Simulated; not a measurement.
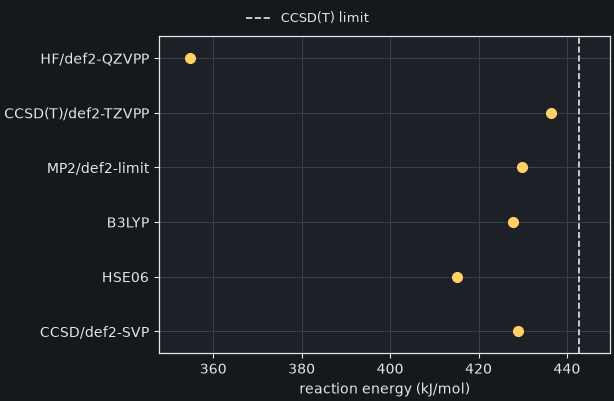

Electronic reaction energy of Si₂H₄OF₂ (F[SiH](F)O[SiH3]) → H ([H]) [doublet] + Si₂H₃OF₂ (F[Si](F)O[SiH3]) [doublet] (SMILES in brackets) at several levels (functionals in def2-TZVPP unless a basis is named), isolated molecules at PBE0-D4 triple-zeta geometries, minima by their frequencies, no zero-point or thermal terms. The line is frozen-core CCSD(T) at the basis limit (MP2 extrapolated from triple and quadruple zeta, plus CCSD(T) less MP2 in a smaller set). The distance of CCSD(T)/def2-TZVPP and CCSD/def2-SVP to the limit includes basis error. The limit lies 6.4 kJ/mol from CCSD(T)/def2-TZVPP, so the line itself is uncertain by a part of that.

Question: What do zero-point energy and temperature add?

Answer: Zero-point change −25.1 kJ/mol; at 298.15 K and 1 bar the CCSD(T) limit plus thermal terms gives an enthalpy of reaction of 423.8 and a free energy of 387.8 kJ/mol (harmonic PBE0-D4 modes, ideal gas).

Question: Give the values.

Answer:
| level | kJ/mol | less CCSD(T) limit |
| --- | --- | --- |
| HF/def2-QZVPP | 354.7 | −88.1 |
| CCSD(T)/def2-TZVPP | 436.4 | −6.4 |
| MP2/def2-limit | 429.9 | −12.9 |
| B3LYP | 427.8 | −15.0 |
| HSE06 | 415.0 | −27.8 |
| CCSD/def2-SVP | 428.8 | −14.0 |
| CCSD(T) limit | 442.8 | 0.0 |

Caveats: one conformer of each flexible molecule.
